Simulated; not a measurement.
CH$_{8}$OSi$_{2}$

```xyz
12

Si   -1.7021    1.2688    0.1106
C    -0.0983    0.3537    0.5121
O     0.2352   -0.4886   -0.5820
Si    1.5836   -1.4324   -0.5503
H    -1.5210    2.0967   -1.1088
H    -2.0483    2.1504    1.2590
H    -2.7998    0.2934   -0.1100
H     0.7042    1.0791    0.7077
H    -0.2257   -0.2319    1.4336
H     2.8055   -0.5942   -0.3960
H     1.6149   -2.1657   -1.8360
H     1.5288   -2.3845    0.5942
```

Geometry: PBE0-D4/def2-TZVP.

Computed with RKS PBE0-D4/def2-TZVPP.

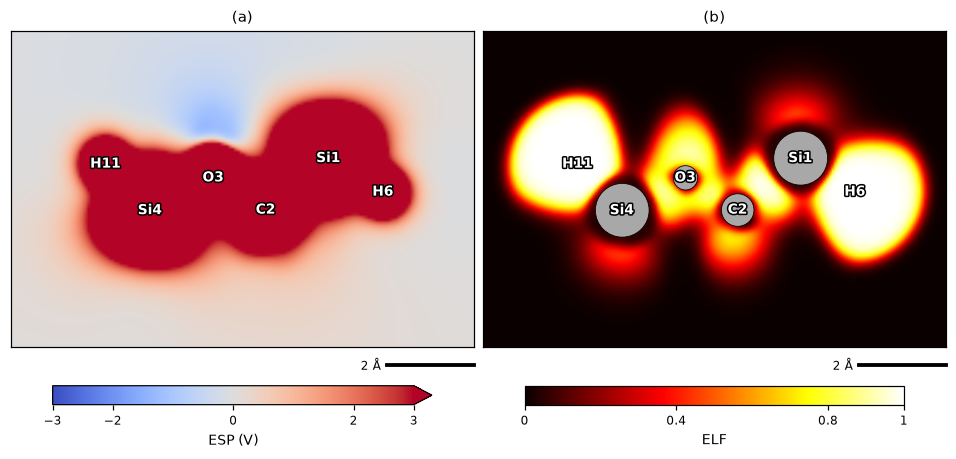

Figure 1. (a) molecular electrostatic potential; (b) electron localisation function on the plane of atoms O3, Si4 and H11. Grey discs cover the atomic cores in the ELF map.

Question: Describe what can be read from this map.

Answer: Atoms in the plane: Si, C, O and H.
C–O (1.42 Å): the ELF peaks at about 0.85 between the atoms, as expected for a polar covalent bond.
Si–O (1.65 Å): the ELF peaks at about 0.90 between the atoms, as expected for a polar covalent bond.
C–Si (1.89 Å): the ELF peaks at about 1 between the atoms, as expected for a covalent bond.
Si–H (1.48 Å): the ELF climbs to about 1 towards the hydrogen, as it does in any bond to H.
The ELF also peaks beside O3, away from the bonds: lone-pair regions.
In this plane, outside the dense part of the molecule, the potential is most negative (−1.3 V) near O3.

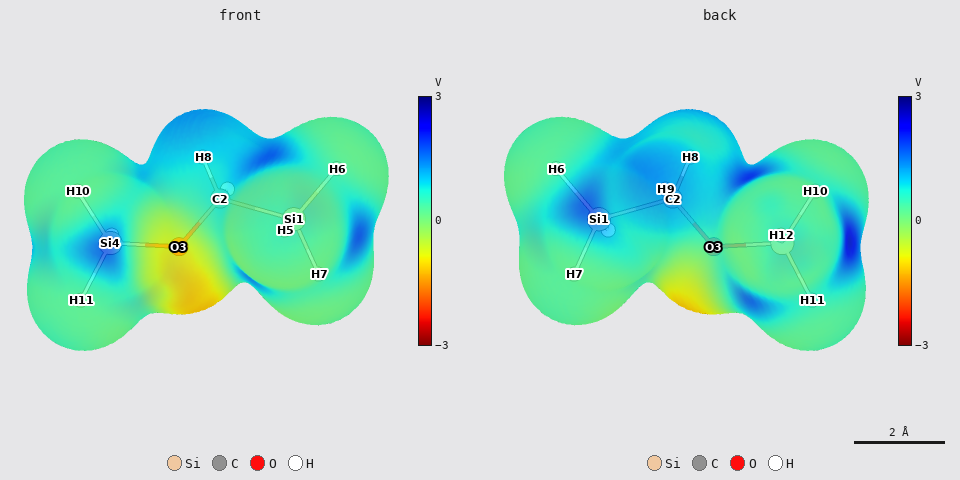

Figure 2. The electrostatic potential painted on the density surface at 0.004 e/bohr³, seen from the front and from behind; the colour scale runs from red (negative) to blue (positive).

Question: Describe the electrostatic potential map.

Answer: The most negative region (about −1.2 V) lies over O3, the most positive (about +2.1 V) over Si4. O3 is a likely acceptor of a hydrogen bond.

Run time: the PBE0-D4/def2-TZVPP single point behind this (12 atoms in its input) took 2.5 s (wall time) on 4 threads of Arm Neoverse V2. Launch command: `dft run in.yaml --threads 4 --pin off --events-out ev --progress --plain --max-ram 10444MiB`. The host was shared, so the time is rough. The program was a development build.
